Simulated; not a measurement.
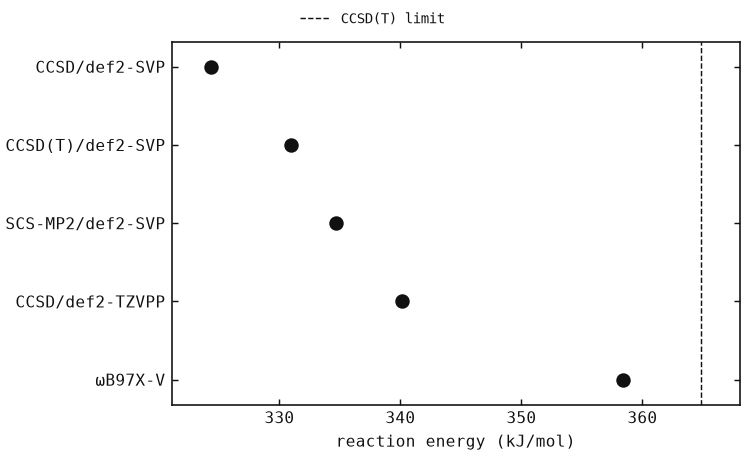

Electronic reaction energy of GeH₃SF ([F][GeH2][SH]) → GeH₂F ([F][GeH2]) [doublet] + HS ([SH]) [doublet] (SMILES in brackets) at several levels (functionals in def2-TZVPP unless a basis is named), isolated molecules at PBE0-D4 triple-zeta geometries, minima by their frequencies, no zero-point or thermal terms. The line is frozen-core CCSD(T) at the basis limit (MP2 extrapolated from triple and quadruple zeta, plus CCSD(T) less MP2 in a smaller set). The distance of CCSD/def2-SVP, CCSD(T)/def2-SVP, SCS-MP2/def2-SVP and CCSD/def2-TZVPP to the limit includes basis error. The limit lies 14.6 kJ/mol from CCSD(T)/def2-TZVPP, so the line itself is uncertain by a part of that.

What do zero-point energy and temperature add?

Zero-point change −14.6 kJ/mol; at 298.15 K and 1 bar the CCSD(T) limit plus thermal terms gives an enthalpy of reaction of 354.4 and a free energy of 308.2 kJ/mol (harmonic PBE0-D4 modes, ideal gas).

Give the values.

```tsv
level	kJ/mol	less CCSD(T) limit
CCSD/def2-SVP	324.3	−40.5
CCSD(T)/def2-SVP	330.9	−33.9
SCS-MP2/def2-SVP	334.7	−30.2
CCSD/def2-TZVPP	340.1	−24.7
ωB97X-V	358.4	−6.4
CCSD(T) limit	364.8	0.0
```

Known limits of this run: no scalar relativity up to krypton; outer-core shells are correlated without core-valence functions, which makes the correlated values less sure.
